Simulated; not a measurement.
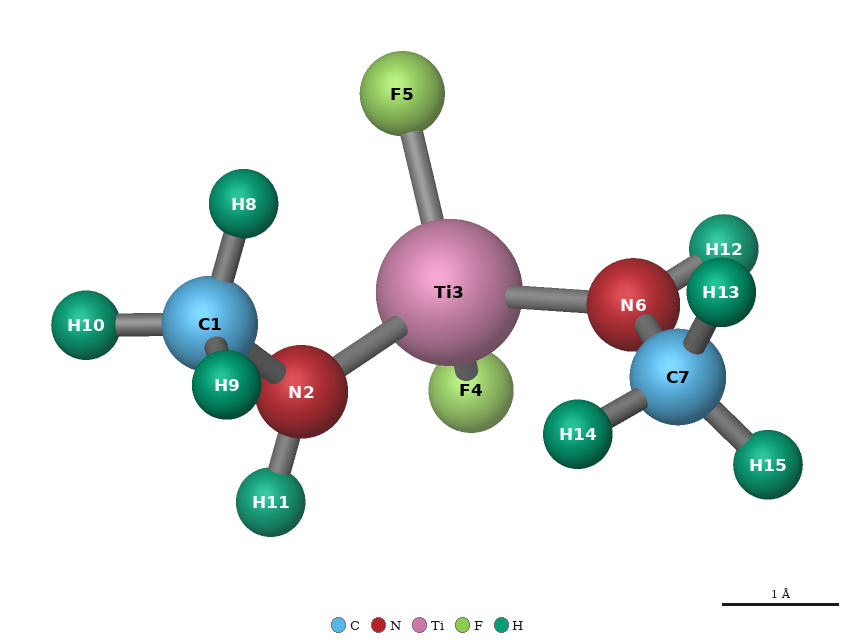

Simulated data, not a measurement (program: the program).

Numbered structure. Charge +1, doublet. Geometry: the geometry of the neutral molecule. Other spin states may lie lower.

Give the bond lengths.

```csv
bond,length (Å)
C1–N2,1.446
C1–H8,1.092
C1–H9,1.096
C1–H10,1.095
N2–Ti3,1.860
N2–H11,1.013
Ti3–F4,1.777
Ti3–F5,1.780
Ti3–N6,1.869
N6–C7,1.443
N6–H12,1.016
C7–H13,1.097
C7–H14,1.091
C7–H15,1.097
```

The PBE-D4/def2-TZVPP run behind this (15 atoms in its input) took 6 s of wall time on one NVIDIA H100 GPU, with 2 threads (processor not recorded). The GPU was shared with other jobs. The program was a development build.
